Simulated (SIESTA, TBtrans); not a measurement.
# Transport through 13 atomic layers of ZnSe(001), Se-terminated, between Pd(100) leads (relaxed at zero bias, lead layers held), part 2 of 3

A study of how the conductance of 13 atomic layers of ZnSe(001), Se-terminated, between Pd(100) leads (relaxed at zero bias, lead layers held) changes with the level of theory. The current runs along the third cell vector; the first and last atoms are layers of the leads.

SIESTA 5.4.2 and TBtrans 5.4.2; PBE, numerical atomic orbitals (DZP), PseudoDojo norm-conserving files converted to PSML; other levels are named step by step (the session's first sound run).

So far. Step 2 (Relaxation with the leads held): The path lists 4 of the run's 5 geometries; the energy of the last one is missing from the table. From the first geometry to the last the energy changes by -0.144 eV. Step 3 (Bulk run of the lead): SIESTA lists orbital radii in bohr. The longest on the lead's atoms, 7.50 bohr, is 3.97 Å, so two such orbitals overlap up to 7.94 Å; the nearest atoms of layers two apart are 10.05 Å apart.

In doubt: a PseudoDojo file used here is known to give poor structures and forces, which bears on pressures, cells, forces and phonons.

## 4. The junction at zero bias, case PBE, DZP, periodic

This step: PBE, numerical atomic orbitals (DZP), PseudoDojo norm-conserving files converted to PSML; periodic run of the junction (SIESTA 5.4.2).

System of this step: 13 atomic layers of ZnSe(001), Se-terminated, between Pd(100) leads as built, then relaxed. The cell holds 39 atoms: 26 Pd, 7 Se and 6 Zn. Its edges and angles: a = 3.940 Å, b = 3.940 Å, c = 44.918 Å, α = 90.0°, β = 90.0°, γ = 90.0°. Regions: left electrode layer, 8 atoms (8 Pd); scattering region, 23 atoms (10 Pd, 7 Se and 6 Zn); right electrode layer, 8 atoms (8 Pd). The structure's axis is c.

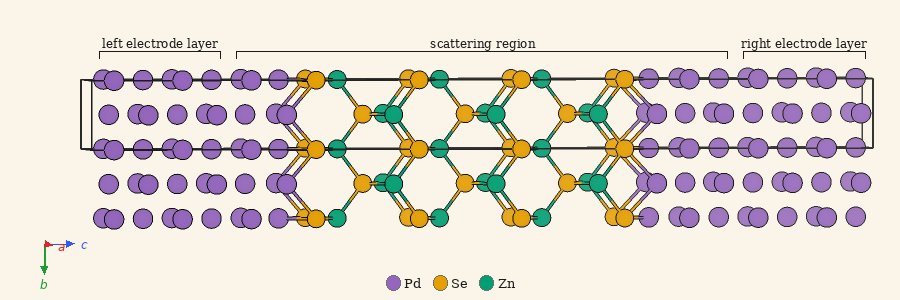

The cell of this step (palladium purple, selenium orange, zinc teal). 1×2×1 cells are drawn. Some periodic images of atoms are drawn too.

The junction runs as a periodic cell, and its Hamiltonian is saved for the transmission.

Contents of DEV.fdf:

```
SystemLabel DEV
NumberOfAtoms 39
NumberOfSpecies 3
%block ChemicalSpeciesLabel
  1 46 Pd
  2 34 Se
  3 30 Zn
%endblock ChemicalSpeciesLabel
LatticeConstant 1.0 Ang
%block LatticeVectors
  3.940000 0.000000 0.000000
  0.000000 3.940000 0.000000
  0.000000 0.000000 44.918038
%endblock LatticeVectors
AtomicCoordinatesFormat Ang
%block AtomicCoordinatesAndAtomicSpecies
  0.000000 0.000000 0.985000 1
  1.970000 1.970000 0.985000 1
  1.970000 0.000000 2.955000 1
  0.000000 1.970000 2.955000 1
  0.000000 0.000000 4.925000 1
  1.970000 1.970000 4.925000 1
  1.970000 0.000000 6.895000 1
  0.000000 1.970000 6.895000 1
  -0.000000 0.000000 8.886519 1
  1.970000 1.970000 8.824950 1
  1.970000 0.000000 10.752257 1
  0.000000 1.970000 10.915429 1
  -0.000000 -0.000000 12.601338 2
  1.970000 -0.000000 14.120191 3
  1.970000 1.970000 15.592176 2
  -0.000000 1.970000 17.062376 3
  -0.000000 0.000000 18.531033 2
  1.970000 -0.000000 20.002715 3
  1.970000 1.970000 21.474487 2
  0.000000 1.970000 22.946836 3
  0.000000 0.000000 24.416756 2
  1.970000 -0.000000 25.886268 3
  1.970000 1.970000 27.356105 2
  -0.000000 1.970000 28.827256 3
  0.000000 -0.000000 30.345772 2
  1.970000 -0.000000 32.032922 1
  0.000000 1.970000 32.195692 1
  0.000000 0.000000 34.060586 1
  1.970000 1.970000 34.123034 1
  1.970000 -0.000000 36.056996 1
  -0.000000 1.970000 36.050373 1
  0.000000 0.000000 38.023038 1
  1.970000 1.970000 38.023038 1
  1.970000 0.000000 39.993038 1
  0.000000 1.970000 39.993038 1
  0.000000 0.000000 41.963038 1
  1.970000 1.970000 41.963038 1
  1.970000 0.000000 43.933038 1
  0.000000 1.970000 43.933038 1
%endblock AtomicCoordinatesAndAtomicSpecies
XC.Functional GGA
XC.Authors PBE
PAO.BasisSize DZP
PAO.EnergyShift 0.01 Ry
PAO.SplitNorm 0.15
Mesh.Cutoff 300 Ry
ElectronicTemperature 300 K
Spin non-polarized
MaxSCFIterations 200
SCF.MustConverge true
SCF.DM.Tolerance 0.0001
SCF.H.Tolerance 0.001 eV
SCF.Mixer.Method Pulay
SCF.Mixer.Weight 0.05
SCF.Mixer.History 10
WriteMullikenPop 1
%block kgrid.MonkhorstPack
  8 0 0 0.0
  0 8 0 0.0
  0 0 2 0.0
%endblock kgrid.MonkhorstPack
%block TS.Elecs
  Left
  Right
%endblock TS.Elecs
%block TS.Elec.Left
  HS ELEC.TSHS
  DM-init bulk
  chemical-potential Left
  semi-inf-direction -A3
  electrode-position 1
  bulk true
  Eta 0.0001 eV
  Out-of-core false
  tbt.Out-of-core false
%endblock TS.Elec.Left
%block TS.Elec.Right
  HS ELEC.TSHS
  DM-init bulk
  chemical-potential Right
  semi-inf-direction +A3
  electrode-position end -1
  bulk true
  Eta 0.0001 eV
  Out-of-core false
  tbt.Out-of-core false
%endblock TS.Elec.Right
%block TS.ChemPots
  Left
  Right
%endblock TS.ChemPots
%block TS.ChemPot.Left
  mu V/2
  contour.eq
    begin
      C-Left
      T-Left
    end
%endblock TS.ChemPot.Left
%block TS.Contour.C-Left
  part circle
  from -150.0 eV + V/2 to -10 kT + V/2
  points 40
  method g-legendre
%endblock TS.Contour.C-Left
%block TS.Contour.T-Left
  part tail
  from prev to inf
  points 10
  method g-fermi
%endblock TS.Contour.T-Left
%block TS.ChemPot.Right
  mu -V/2
  contour.eq
    begin
      C-Right
      T-Right
    end
%endblock TS.ChemPot.Right
%block TS.Contour.C-Right
  part circle
  from -150.0 eV - V/2 to -10 kT - V/2
  points 40
  method g-legendre
%endblock TS.Contour.C-Right
%block TS.Contour.T-Right
  part tail
  from prev to inf
  points 10
  method g-fermi
%endblock TS.Contour.T-Right
TS.Elecs.Neglect.Principal true
TS.Contours.Eq.Pole 2.5 eV
%block TS.Contours.nEq
  neq
%endblock TS.Contours.nEq
%block TS.Contour.nEq.neq
  part line
  from -|V|/2 - 5 kT to |V|/2 + 5 kT
  delta 0.02 eV
  method mid-rule
%endblock TS.Contour.nEq.neq
Diag.ParallelOverK true
SaveElectrostaticPotential true
DM.UseSaveDM true
SolutionMethod diagon
TS.HS.Save true
```

The run is started by

```bash
$ OMP_NUM_THREADS=1 mpirun -n 4 siesta DEV.fdf > periodic.scf0.out
```

What it wrote:

```text
[set-up: chosen lines alone; mixer, timer, moment and ruler lines and repeats of a warning are left out throughout]
                           *  WELCOME TO SIESTA  *
reinit: Reading from file DEV.fdf
reinit: System Label: DEV
Semicore shell(s) with  8 electrons included in the valence for Pd
Semicore shell(s) with 10 electrons included in the valence for Se
Semicore shell(s) with  8 electrons included in the valence for Zn
# WARNING: This information might be incomplete!
siesta: System type = bulk
initatomlists: Number of atoms, orbitals, and projectors:     39   734   702
redata: Spin configuration                          = none
redata: Mesh Cutoff                                 =   300.0000 Ry
redata: Max. number of SCF Iter                     =      200
Total number of electrons:   700.000000
siesta: k-grid: Number of k-points = 77
Attempting to read DM from file... Failed...
InitMesh: MESH = 48 x 48 x 480 = 1105920
InitMesh: Mesh cutoff (required, used) =   300.000   315.604 Ry
[...]
iscf     Eharris(eV)        E_KS(eV)     FreeEng(eV)     dDmax    Ef(eV) dHmax(eV)
   scf:    1   -62552.579443  -122933.179110  -122933.339544  1.346375 -1.176371**********
   scf:    2  3865058.769173  1065075.469547  1065075.456797378.014641  6.707685**********
   scf:    3  -485574.174027  -108688.878450  -108688.974047372.025776 -0.805305**********
   scf:    4  -134544.527042  -150826.900595  -150826.965515  5.814144 -3.043556352.962801
   scf:    5  -146301.000304  -151782.618986  -151782.700341  0.779306 -2.540655295.042636
   scf:    6  -148612.117517  -150915.227851  -150915.307904  0.511971 -2.402296383.392770
   scf:    7  -152181.587881  -152867.488233  -152867.608045  1.055086 -3.151017 57.210814
   scf:    8  -149735.791842  -151834.754326  -151834.836791  0.380566 -3.502552263.632105
   scf:    9  -152481.654261  -152194.941745  -152195.028967  0.099895 -3.569895221.768265
   scf:   10  -153146.448586  -152751.329612  -152751.440511  0.126224 -3.593460131.229241
   scf:   11  -147570.916856  -151616.925208  -151616.984574  0.406165 -3.323999316.747976
   scf:   12  -146377.702066  -149282.630663  -149282.681420  0.853566 -2.491003525.188808
   scf:   13  -142492.089621  -151128.542932  -151128.614800  0.892104 -4.062478329.089261
   scf:   14  -153063.706597  -152971.701098  -152971.833631  0.328695 -4.011345 66.147223
   scf:   15  -152638.981523  -152905.038234  -152905.164706  0.131129 -3.927589 91.253049
   scf:   16  -152135.792656  -152821.845974  -152821.970422  0.198236 -4.054146100.195842
   scf:   17  -153070.524136  -153033.290284  -153033.427309  0.131342 -4.018189 16.012041
   scf:   18  -153035.207072  -153036.469945  -153036.606489  0.044140 -4.125826  5.685857
   scf:   19  -153018.782161  -153029.644061  -153029.779994  0.035967 -4.122290 15.698235
   scf:   20  -153019.343700  -153032.211954  -153032.350908  0.059192 -4.135269 17.733195
   scf:   21  -153003.057808  -153028.437536  -153028.572944  0.032606 -4.128059 19.901365
   scf:   22  -153026.553402  -153027.553737  -153027.689963  0.008738 -4.150340 21.041268
   scf:   23  -152951.995824  -153017.848144  -153017.988061  0.073259 -4.033418 36.977616
   scf:   24  -153028.201624  -153036.766365  -153036.905410  0.055857 -4.000734  7.485070
   scf:   25  -153036.773174  -153037.044231  -153037.184387  0.026022 -3.988895  6.023281
   scf:   26  -153037.705031  -153038.048630  -153038.188972  0.014780 -4.018184  1.756219
   scf:   27  -153038.043060  -153038.085004  -153038.225264  0.008737 -4.016096  0.759678
   scf:   28  -153038.095483  -153038.091441  -153038.231969  0.002775 -4.016592  0.746024
   scf:   29  -153038.099939  -153038.099954  -153038.240846  0.003961 -4.019474  0.468874
   scf:   30  -153038.106035  -153038.105032  -153038.246067  0.001499 -4.020932  0.234073
   scf:   31  -153038.104701  -153038.105362  -153038.246892  0.003676 -4.029492  0.339938
   scf:   32  -153038.102874  -153038.105428  -153038.247563  0.004430 -4.041898  0.333383
   scf:   33  -153038.070809  -153038.096415  -153038.238552  0.002368 -4.043726  0.877803
   scf:   34  -153038.107235  -153038.107081  -153038.249616  0.002451 -4.050198  0.086123
   scf:   35  -153038.106523  -153038.106994  -153038.249787  0.001858 -4.057249  0.111867
   scf:   36  -153038.107215  -153038.107126  -153038.249959  0.000447 -4.058242  0.088655
   scf:   37  -153038.107252  -153038.107211  -153038.250028  0.000199 -4.057959  0.067663
   scf:   38  -153038.107234  -153038.107240  -153038.250098  0.000266 -4.058744  0.053483
   scf:   39  -153038.107244  -153038.107262  -153038.250143  0.000215 -4.059239  0.030102
   scf:   40  -153038.107294  -153038.107282  -153038.250170  0.000166 -4.059477  0.024664
   scf:   41  -153038.107270  -153038.107281  -153038.250195  0.000275 -4.060196  0.013769
   scf:   42  -153038.107326  -153038.107308  -153038.250218  0.000246 -4.060381  0.009208
   scf:   43  -153038.107319  -153038.107315  -153038.250225  0.000108 -4.060542  0.004538
   scf:   44  -153038.107304  -153038.107310  -153038.250226  0.000116 -4.060744  0.007809
   scf:   45  -153038.107296  -153038.107303  -153038.250228  0.000067 -4.060923  0.001426
   scf:   46  -153038.107303  -153038.107303  -153038.250228  0.000034 -4.060989  0.004235
   scf:   47  -153038.107301  -153038.107302  -153038.250228  0.000015 -4.061022  0.001817
   scf:   48  -153038.107302  -153038.107302  -153038.250228  0.000012 -4.061058  0.001187
   scf:   49  -153038.107304  -153038.107303  -153038.250229  0.000015 -4.061073  0.000965
SCF Convergence by DM+H criterion
max |DM_out - DM_in|         :     0.0000154427
max |H_out - H_in|      (eV) :     0.0009649911
SCF cycle converged after 49 iterations
[...]
siesta: E_KS(eV) =          -153038.1073
[...]
Max    0.091488    constrained
[...]
siesta: Final energy (eV):
siesta:  Band Struct. =  -24207.757507
siesta:       Kinetic =   62242.605774
siesta:       Hartree =  140167.441507
siesta:         Edftu =       0.000000
siesta:       Eso     =       0.000000
siesta:    Ext. field =       0.000000
siesta:         Exch. =  -21974.759995
siesta:         Corr. =   -1277.342729
siesta:     Bulk bias =       0.000000
siesta:   Exch.-corr. =  -23252.102724
siesta:  Ion-electron = -347026.216103
siesta:       Ion-ion =   14830.164243
siesta:       Ekinion =       0.000000
siesta: D3 dispersion =       0.000000
siesta:         Total = -153038.107303
siesta:         Fermi =      -4.061073
[...]
WARNING: BASIS_ENTHALPY and BASIS_HARRIS_ENTHALPY files are deprecated. They will be removed in future releases.
[...]
Job completed
Job completed
```

It took 28 min on 4 MPI ranks of Arm Neoverse V1, shared host; peak memory 1.7 GiB.

Numbers from this step:

```
free energy  : -153038.2502 eV
Fermi energy : -4.061 eV
orbitals     : 734
lead step    : -0.003429 eV
```

This run is periodic; the leads' self-energies come in only at the next step. Counted from each run's Fermi level, the end layer's on-site energies lie 0.0034 eV from those of the bulk electrode, a small step on average.

## 5. Transmission at zero bias, case PBE, DZP, periodic

This step: PBE, numerical atomic orbitals (DZP), PseudoDojo norm-conserving files converted to PSML; Hamiltonian of the periodic cell between leads' self-energies (TBtrans 5.4.2).

T(E) comes from the Green function of the saved Hamiltonian with both leads attached, energy by energy.

Contents of TBT.fdf:

```
TS.Voltage 0 eV
TBT.HS DEV.TSHS
%block TBT.k
  14 0 0 0.0
  0 14 0 0.0
  0 0 1 0.0
%endblock TBT.k
%block TBT.Contour.line
  from -1.02 eV to 1.02 eV
  delta 0.04 eV
  method mid-rule
%endblock TBT.Contour.line
TBT.T.Bulk true
TBT.DOS.Gf true
TBT.T.Eig 0
TBT.Elecs.Eta 0.0001 eV
%include DEV.fdf
```

The run is started by

```bash
$ OMP_NUM_THREADS=1 mpirun -n 4 tbtrans TBT.fdf > periodic.tbt0.out
```

What it wrote:

```text
[set-up: chosen lines alone; mixer, timer, moment and ruler lines and repeats of a warning are left out throughout]
                           *  WELCOME TO TBtrans  *
reinit: Reading from file TBT.fdf
reinit: System Label: DEV
tbt: Number of transport k-points = 100
tbt: Electronic temperature (reference)             =  300.0000 K
tbt: No applied bias
tbt:           >> Electrodes <<
tbt: >> Left
tbt:   Chemical shift                               =    0.000000 eV
tbt:   Electronic temperature                       =  300.000000 K
tbt:   Electrode self-energy imaginary Eta          =  0.1000E-03 eV
tbt: >> Right
tbt:   Chemical shift                               =    0.000000 eV
tbt:   Electronic temperature                       =  300.000000 K
tbt:   Electrode self-energy imaginary Eta          =  0.1000E-03 eV
ts:              >> TBtrans contour <<
 Left principal cell is perfect!
 Right principal cell is perfect!
Region (23): [A]-device
  [ 9 -- 31 ]
  [ 1 -- 8 ]
  [ 9 -- 14 ]
  [ 32 -- 39 ]
  [ 25 -- 31 ]
Region (5): [TRI] device region
tbt: [memory] sum of electrode and sparse: 14.708 MB
tbt: Estimated file size of DEV.TBT.nc: 14.349 MB
[...]
Currents (ensure entire Fermi function window):
Left -> Right, V [V] / I [A]:  0.00000     V /  0.00000     A
Left -> Right, V [V] / P [W]:  0.00000     V /  0.00000     W
```

Run time: 8.2 min. Hardware: 4 MPI ranks; peak memory 0.24 GiB.

This step gave:

- transmission at the Fermi level: 0.002000
- open channels of the lead: 3.163
- conductance: 0.002162 G₀
- conductance per area: 1.08e12 S/m²

One spin. Transmission against energy, zero at the Fermi level:

```tsv
energy (eV)	transmission
-1.000	9.3e-4
-0.880	8.2e-4
-0.760	7.7e-4
-0.640	7.9e-4
-0.520	8.1e-4
-0.400	9.5e-4
-0.280	0.00118
-0.160	0.00148
-0.040	0.00194
0.000	0.00200
0.040	0.00198
0.080	0.00483
0.160	0.00225
0.280	0.00102
0.400	0.00187
0.520	0.00347
0.640	0.00628
0.760	0.00922
0.880	0.0157
1.000	0.0257
```

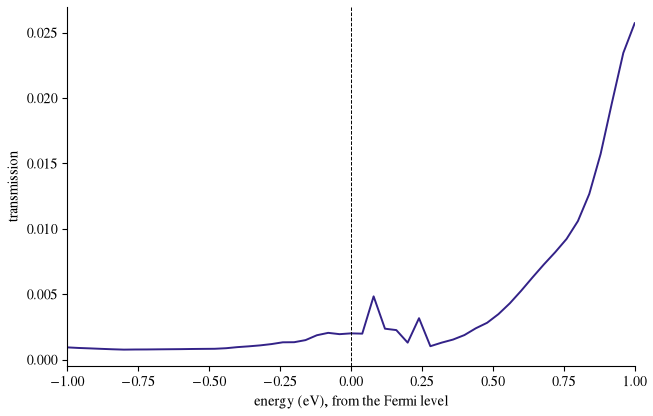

Transmission, plotted against energy.

At the mean Fermi level; k in fractions of b1, b2. Transmission by k, the first 40 of 100 rows:

```tsv
k1	k2	weight	t
-0.4286	0	0.0102	6.42e-4
-0.3571	0	0.0102	3.88e-4
-0.2857	0	0.0102	6.51e-5
-0.2143	0	0.0102	9.38e-4
-0.1429	0	0.0102	0.003695
-0.07143	0	0.0102	0.05561
0	0	0.005102	0.06275
0.5	0	0.005102	5.88e-4
-0.4286	0.07143	0.0102	4.10e-4
-0.3571	0.07143	0.0102	7.29e-5
-0.2857	0.07143	0.0102	6.23e-5
-0.2143	0.07143	0.0102	0.001415
-0.1429	0.07143	0.0102	2.75e-4
-0.07143	0.07143	0.0102	0.01412
0	0.07143	0.0102	0.05741
0.07143	0.07143	0.0102	0.01412
0.1429	0.07143	0.0102	2.75e-4
0.2143	0.07143	0.0102	0.001415
0.2857	0.07143	0.0102	6.23e-5
0.3571	0.07143	0.0102	7.29e-5
0.4286	0.07143	0.0102	4.10e-4
0.5	0.07143	0.0102	3.58e-4
-0.4286	0.1429	0.0102	3.53e-5
-0.3571	0.1429	0.0102	3.18e-5
-0.2857	0.1429	0.0102	3.28e-5
-0.2143	0.1429	0.0102	1.26e-4
-0.1429	0.1429	0.0102	1.95e-4
-0.07143	0.1429	0.0102	3.16e-4
0	0.1429	0.0102	0.003542
0.07143	0.1429	0.0102	3.16e-4
0.1429	0.1429	0.0102	1.95e-4
0.2143	0.1429	0.0102	1.26e-4
0.2857	0.1429	0.0102	3.28e-5
0.3571	0.1429	0.0102	3.18e-5
0.4286	0.1429	0.0102	3.53e-5
0.5	0.1429	0.0102	1.56e-5
-0.4286	0.2143	0.0102	6.43e-6
-0.3571	0.2143	0.0102	1.65e-7
-0.2857	0.2143	0.0102	1.71e-5
-0.2143	0.2143	0.0102	3.02e-5
```

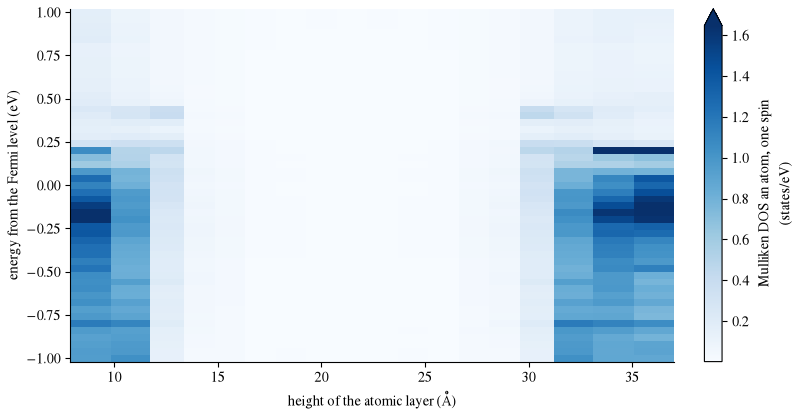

Mulliken DOS an atom, one spin over height of the atomic layer and energy from the Fermi level.

One spin. Open channels of the lead against energy, zero at the Fermi level:

```tsv
energy (eV)	open channels of the lead
-1.000	4.45
-0.880	4.36
-0.760	4.40
-0.640	4.51
-0.520	4.45
-0.400	4.77
-0.280	4.79
-0.160	4.95
-0.040	3.65
0.000	3.16
0.040	2.69
0.160	1.98
0.280	1.19
0.400	1.23
0.520	1.31
0.640	1.33
0.760	1.33
0.880	1.45
1.000	1.45
```

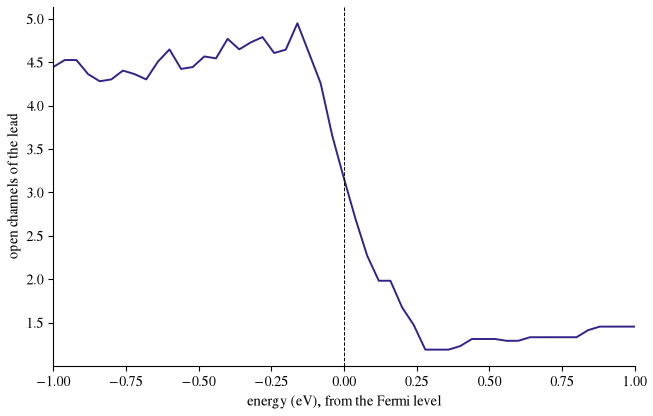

Open channels of the lead against energy.

One spin; device region. Table of density of states, device by energy, zero at the Fermi level; read off at these points:

```tsv
energy (eV)	density of states, device (states/eV)
-1.000	9.99
-0.880	9.41
-0.800	11.9
-0.760	9.30
-0.640	9.29
-0.520	9.61
-0.400	10.8
-0.280	12.6
-0.160	15.1
-0.040	12.5
0.000	11.0
0.040	11.5
0.160	6.90
0.200	14.2
0.280	2.15
0.400	3.31
0.520	1.62
0.640	1.35
0.760	1.29
0.880	1.51
1.000	1.50
```

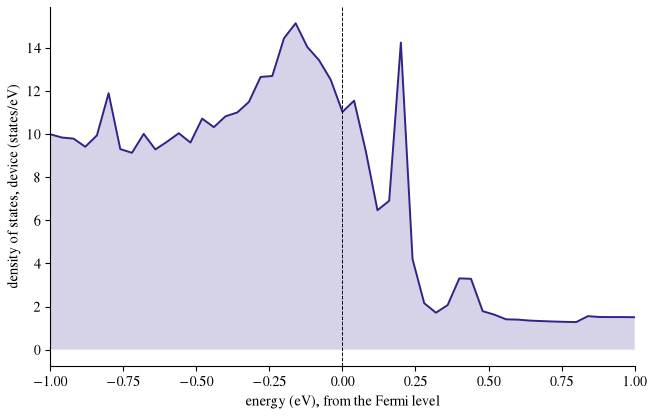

Density of states, device, plotted against energy.

The conductance is 0.00216 G0. By hand: With G0 = 2e²/h = 77.48 µS, G = 0.00216 × 77.48 µS = 0.168 µS, a resistance of 5.97 MΩ a cell. Per area that is a resistance of 0.927 Ω µm². The largest transmission lies at normal incidence, 0.063.

## 6. The junction at zero bias, case basis SZP

This step: PBE, numerical atomic orbitals (SZP), PseudoDojo norm-conserving files converted to PSML; periodic run of the junction (SIESTA 5.4.2).

Changed here: basis SZP. A smaller basis is cheaper as a rule and a larger one more complete; the conductance shows what that is worth. The electrode was run again at this level first.

Changes to DEV.fdf since step 4:

```diff
@@ -58,3 +58,3 @@
 XC.Authors PBE
-PAO.BasisSize DZP
+PAO.BasisSize SZP
 PAO.EnergyShift 0.01 Ry
@@ -89,3 +89,3 @@
   Eta 0.0001 eV
-  Out-of-core false
+  Out-of-core true
   tbt.Out-of-core false
@@ -100,3 +100,3 @@
   Eta 0.0001 eV
-  Out-of-core false
+  Out-of-core true
   tbt.Out-of-core false
```

The run is started by

```bash
$ OMP_NUM_THREADS=1 mpirun -n 4 siesta DEV.fdf > szp.scf0.out
```

What it wrote:

```text
[...]
initatomlists: Number of atoms, orbitals, and projectors:     39   514   702
siesta: k-grid: Number of k-points = 77
Attempting to read DM from file... Failed...
InitMesh: MESH = 48 x 48 x 480 = 1105920
[...]
iscf     Eharris(eV)        E_KS(eV)     FreeEng(eV)     dDmax    Ef(eV) dHmax(eV)
[...]
scf:   54  -153025.286905  -153025.286923  -153025.436330  0.000074 -4.188633  0.004050
   scf:   55  -153025.286896  -153025.286910  -153025.436331  0.000053 -4.188676  0.001520
   scf:   56  -153025.286921  -153025.286916  -153025.436331  0.000034 -4.188658  0.001246
   scf:   57  -153025.286908  -153025.286912  -153025.436331  0.000022 -4.188664  0.000800
[...]
SCF Convergence by DM+H criterion
max |DM_out - DM_in|         :     0.0000218030
max |H_out - H_in|      (eV) :     0.0007996419
SCF cycle converged after 57 iterations
siesta:         Total = -153025.286912
siesta:         Fermi =      -4.188664
Job completed
```

Run time: 13 min. Hardware: 4 MPI ranks; peak memory 1.4 GiB.

Numbers from this step:

| Quantity | Value |
| --- | --- |
| free energy | -153025.4363 eV |
| Fermi energy | -4.189 eV |
| orbitals | 514 |
| lead step | -0.003117 eV |

Counted from each run's Fermi level, the end layer's on-site energies lie 0.0031 eV from those of the bulk electrode, a small step on average. The largest force on an atom between the electrode layers is 0.31 eV/Å.

(Part 2 of 3 ends here.)

[Logs are printed without paths, hosts, clocks, repeated set-up lines and the standing remarks that a program may print on its own settings, such as how far it seeks lower states.]

[Hosts, paths, dates, database ids (printed as entryN), source tags and the programs' standing remarks are cut or masked in the printed files.]

[The hand estimate by Mott's formula is printed only where it lies within 25 % of the full integral.]
